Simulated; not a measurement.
# The atoms of amorphous Al₂O₃

Amorphous Al₂O₃ at 3.14 g/cm³. 90 atoms were melted at 5000 K with the pair potential of Pedone and co-workers (2006) and cooled to 300 K at 50 K/ps. After that the atoms were relaxed with PBE in the fixed cell. The density was set from the start. The frame is the periodic cell; solids at its faces reach over the edge.

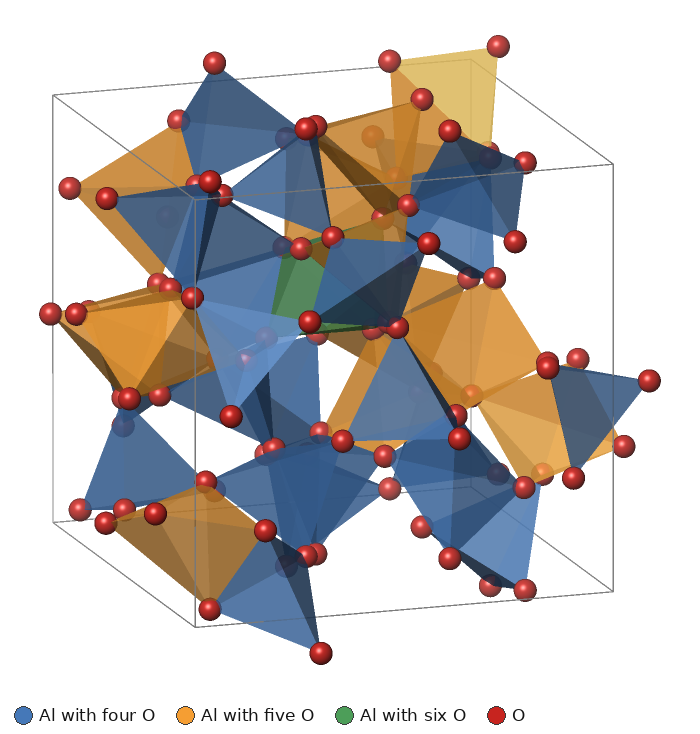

Each solid has an Al atom inside and that atom's O neighbours at its corners; the colour tells how many there are. 23 of the 36 Al atoms have four neighbours, 12 five and 1 six. Of the 141 pairs of neighbouring polyhedra, 127 share a corner and 14 an edge.

Values given without a source come from calculations.

Cost of the run (relaxation of atoms, PBE, Al2O3, 90 atoms, k-mesh 1×1×1, cutoff 420 eV): 37 s of wall time on 4 threads of Intel Xeon at 2.70GHz, shared host.
